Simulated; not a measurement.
# The band structure of 1T-SbSeI monolayer

1T-SbSeI monolayer, a = 4.100 Å in the plane. These bands were taken from a PBE calculation by the program (a plane-wave cutoff of 420 eV and 12 × 12 × 1 k-points). Zero is the top of the valence band.

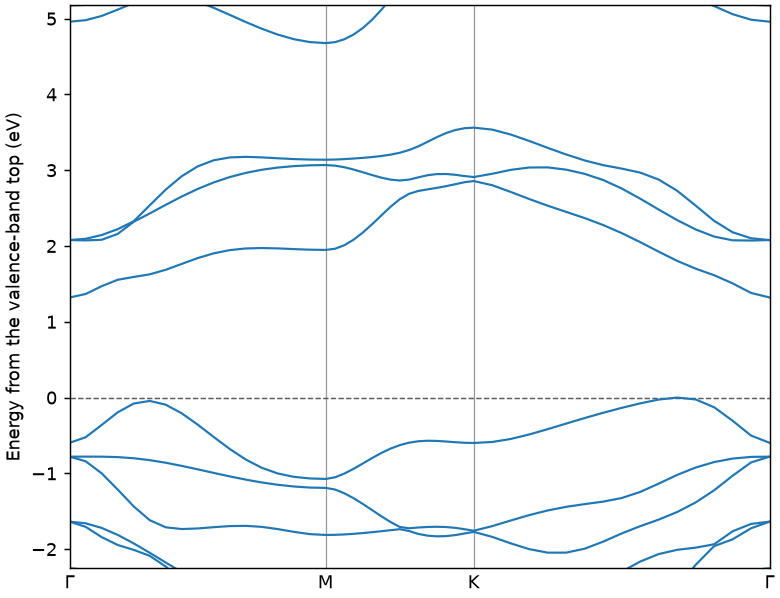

**Where on the path does the valence band peak?** Between Γ and K (about 31 % of the way from Γ).

**Where does the lowest empty state lie?** At Γ.

**Is the gap on this path direct, and how large is it?** Indirect, 1.32 eV; the smallest vertical gap is 1.67 eV.

Gaps from PBE tend to fall short of measured ones, often by a third or more. Spin–orbit coupling is left out.

Measured cost: 10 s on 2 threads of Intel Xeon Platinum 8559C (Emerald Rapids), shared host (SCF, bands and DOS, PBE-D3(BJ), SbSeI, 3 atoms, k-mesh 12×12×1, cutoff 420 eV).
